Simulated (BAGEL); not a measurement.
**HF (hydrogen fluoride) at 4 levels**

Wanted: a comparison of 4 runs (HF/pcseg-1, B3LYP/6-31G*, B3LYP/pcseg-1, PBE0/def2-SVP) of HF (hydrogen fluoride). 

The results are computed with BAGEL 1.2.2.

3 further runs of the same task are left out: 3 set aside as unsound or not needed.

## (1) The structure to begin with

HF has 2 atoms, charge 0, and is taken as a singlet. SMILES: `F`. Geometry: relaxed at PBE0-D4/def2-TZVP.

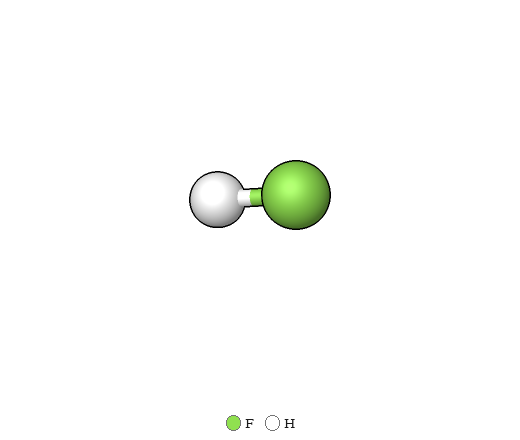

The structure, seen from a chosen angle (fluorine green, hydrogen white).

## (2) A single-point energy at HF/pcseg-1 (run 1)

File calc.json:

```json
{ "bagel" : [

{
  "title" : "molecule",
  "basis" : "pcseg-1.json",
  "df_basis" : "qzvpp-jkfit",
  "angstrom" : true,
  "geometry" : [
    { "atom" : "F", "xyz" : [      -0.390000,       0.144600,      -0.196400 ] },
    { "atom" : "H", "xyz" : [       0.390000,      -0.144600,       0.196400 ] }
  ]
},

{ "title" : "hf", "df" : false },

{ "title" : "print", "file" : "orbitals.molden", "orbitals" : true }

]}
```

The basis set pcseg-1 is read from a file made from the Basis Set Exchange's data (not shown).

Launch:

```
$ BAGEL_NUM_THREADS=1 BAGEL calc.json > calc.out
```

The program printed:

```text
* using 1 threads per process

  ===============================================================
  ===============================================================

  *** Geometry ***

  { "atom" : "F", "xyz" : [     -0.736993,      0.273254,     -0.371142 ] },
  { "atom" : "H", "xyz" : [      0.736993,     -0.273254,      0.371142 ] },

  Number of auxiliary basis functions:       95

  Since a DF basis is specified, we compute 2- and 3-index integrals:
    o Being stored without compression. Storage requirement is 0.000 GB

  Number of basis functions:       19
  Number of electrons      :       10

    * METHOD: MOLECULE                             0.01

  *** RHF ***

  === Nuclear Repulsion ===
     5.1769523111

      * DIIS with orbital gradients will be used.

  === RHF iteration (pcseg-1.json) ===
      0        -99.89148378          0.06165165           0.00
      1        -99.95820184          0.03376883           0.00
      2        -99.98814015          0.00281815           0.00
      3        -99.98836804          0.00043817           0.00
      4        -99.98837607          0.00008126           0.00
      5        -99.98837647          0.00001346           0.00
      6        -99.98837648          0.00000219           0.00
      7        -99.98837648          0.00000017           0.00
      8        -99.98837648          0.00000002           0.00
      9        -99.98837648          0.00000000           0.00
    * SCF iteration converged.

    * Permanent dipole moment:
           (   -0.669607,     0.248270,    -0.337207) a.u.

    * METHOD: HF                                   0.05

    * METHOD: PRINT                                0.00

  ===============================================================
```

Wall time 0.57 s (1 thread of Intel Xeon 6975P-C (Granite Rapids), shared host); peak memory 0.15 GiB.

## (3) The energy at B3LYP/6-31G(d) (density fitting with qzvpp-jkfit, Cartesian functions) (run 2)

File job.json:

```json
{ "bagel": [

{
  "title": "molecule",
  "basis": "6-31gs.json",
  "df_basis": "qzvpp-jkfit",
  "angstrom": true,
  "cartesian": true,
  "geometry": [
    { "atom": "F", "xyz": [      -0.390000,       0.144600,      -0.196400 ] },
    { "atom": "H", "xyz": [       0.390000,      -0.144600,       0.196400 ] }
  ]
},

{ "title": "ks", "xc_func": "b3lyp", "charge": 0 },

{ "title": "print", "file": "orbitals.molden", "orbitals": true }

]}
```

The basis set 6-31G* is read from a file made from the Basis Set Exchange's data (not shown).

Launch:

```
$ BAGEL_NUM_THREADS=1 BAGEL job.json > job.out
```

The program printed:

```text
* using 1 threads per process

  ===============================================================
  ===============================================================

  Cartesian basis functions are used
  *** Geometry ***

  { "atom" : "F", "xyz" : [     -0.736993,      0.273254,     -0.371142 ] },
  { "atom" : "H", "xyz" : [      0.736993,     -0.273254,      0.371142 ] },

  Number of auxiliary basis functions:      113

  Since a DF basis is specified, we compute 2- and 3-index integrals:
    o Being stored without compression. Storage requirement is 0.000 GB

  Number of basis functions:       17
  Number of electrons      :       10

    * METHOD: MOLECULE                             0.01

  *** Kohn-Sham DFT ***

    * Removing 1427 points whose weight is below 1.00e-10
    * Grid points: 28385

  === Nuclear Repulsion ===
     5.1769523111

       - DIIS with orbital gradients will be used.

  === KS iteration (b3lyp / 6-31gs.json) ===
      0        -93.56767475          0.40851111           0.02
      1        -93.65280634          0.41225575           0.02
      2        -96.98950802          0.34944816           0.02
      3       -100.32327089          0.06972102           0.02
      4       -100.41282896          0.01956168           0.02
      5       -100.41990378          0.00176608           0.02
      6       -100.41997798          0.00017945           0.02
      7       -100.41997873          0.00000815           0.02
      8       -100.41997873          0.00000048           0.02
      9       -100.41997873          0.00000006           0.02
     10       -100.41997873          0.00000000           0.02
    * SCF iteration converged.

    * Permanent dipole moment:
           (   -0.614718,     0.227919,    -0.309566) a.u.

    * METHOD: KS                                   0.23

    * METHOD: PRINT                                0.00

  ===============================================================
```

Run time: 0.65 s. Hardware: 1 thread of Intel Xeon 6975P-C (Granite Rapids), shared host; peak memory 0.15 GiB.

Run 3 isn't shown in full; the table further down has it.

## (4) A single-point energy at PBE0/def2-SVP (density fitting with qzvpp-jkfit) (run 4)

File dft.json:

```json
{ "bagel" : [

{
  "title" : "molecule",
  "basis" : "svp",
  "df_basis" : "qzvpp-jkfit",
  "angstrom" : "true",
  "geometry" : [
    { "atom" : "F", "xyz" : [   -0.390000,    0.144600,   -0.196400 ] },
    { "atom" : "H", "xyz" : [    0.390000,   -0.144600,    0.196400 ] }
  ]
},
{
  "title" : "ks",
  "xc_func" : "pbe0",
  "charge" : 0
},
{
  "title" : "print",
  "file" : "orbitals.molden",
  "orbitals" : "true"
}

]}
```

Launch:

```
$ BAGEL_NUM_THREADS=1 BAGEL dft.json > dft.out
```

The program printed:

```text
* using 1 threads per process

  ===============================================================
  ===============================================================

  *** Geometry ***

  { "atom" : "F", "xyz" : [     -0.736993,      0.273254,     -0.371142 ] },
  { "atom" : "H", "xyz" : [      0.736993,     -0.273254,      0.371142 ] },

  Number of auxiliary basis functions:       95

  Since a DF basis is specified, we compute 2- and 3-index integrals:
    o Being stored without compression. Storage requirement is 0.000 GB

  Number of basis functions:       19
  Number of electrons      :       10

    * METHOD: MOLECULE                             0.01

  *** Kohn-Sham DFT ***

    * Removing 1427 points whose weight is below 1.00e-10
    * Grid points: 28385

  === Nuclear Repulsion ===
     5.1769523111

       - DIIS with orbital gradients will be used.

  === KS iteration (pbe0 / svp) ===
      0        -94.00538781          0.27375780           0.02
      1        -93.76090335          0.33973351           0.02
      2        -97.04333506          0.27013253           0.02
      3       -100.18968054          0.05514560           0.02
      4       -100.23290061          0.03265834           0.02
      5       -100.25569024          0.01072335           0.02
      6       -100.25830836          0.00156180           0.02
      7       -100.25836721          0.00003788           0.02
      8       -100.25836726          0.00000113           0.02
      9       -100.25836726          0.00000019           0.02
     10       -100.25836726          0.00000001           0.02
    * SCF iteration converged.

    * Permanent dipole moment:
           (   -0.620746,     0.230154,    -0.312601) a.u.

    * METHOD: KS                                   0.24

    * METHOD: PRINT                                0.00

  ===============================================================
```

It took 0.69 s on 1 thread of Intel Xeon 6975P-C (Granite Rapids), shared host; peak memory 0.15 GiB.

## (5) All runs side by side

```
run                                                                 level  integral approximation  Cartesian functions  energy (Eh)  dipole moment (D)  HOMO energy (eV)  LUMO energy (eV)  wall time
  1                                                            HF/pcseg-1                    none                   no   -99.988376               2.01            -17.53              4.23     0.57 s
  2  B3LYP/6-31G* (density fitting with qzvpp-jkfit, Cartesian functions)             qzvpp-jkfit                  yes  -100.419979               1.84            -10.27              1.81     0.65 s
  3                      B3LYP/pcseg-1 (density fitting with qzvpp-jkfit)             qzvpp-jkfit                   no  -100.418908               1.89            -10.92              0.78     0.73 s
  4                      PBE0/def2-SVP (density fitting with qzvpp-jkfit)             qzvpp-jkfit                   no  -100.258367               1.86            -10.91              1.77     0.69 s
```

## (6) Outcome

```
            quantity          value
 run 4: total energy  -100.25837 Eh
run 4: dipole moment         1.86 D
  run 4: HOMO energy      -10.91 eV
  run 4: LUMO energy        1.77 eV
run 4: HOMO–LUMO gap       12.68 eV
```

The dipole moment (its size) runs from 1.84 D (B3LYP/6-31G*) to 2.01 D (HF/pcseg-1). The two ends differ in method and basis. The HOMO–LUMO gap runs from 11.70 eV (B3LYP/pcseg-1) to 21.76 eV (HF/pcseg-1). Exact exchange widens orbital gaps. Totals of different functionals can't be ranked against each other. All runs together took 2.6 s, the longest 0.73 s.
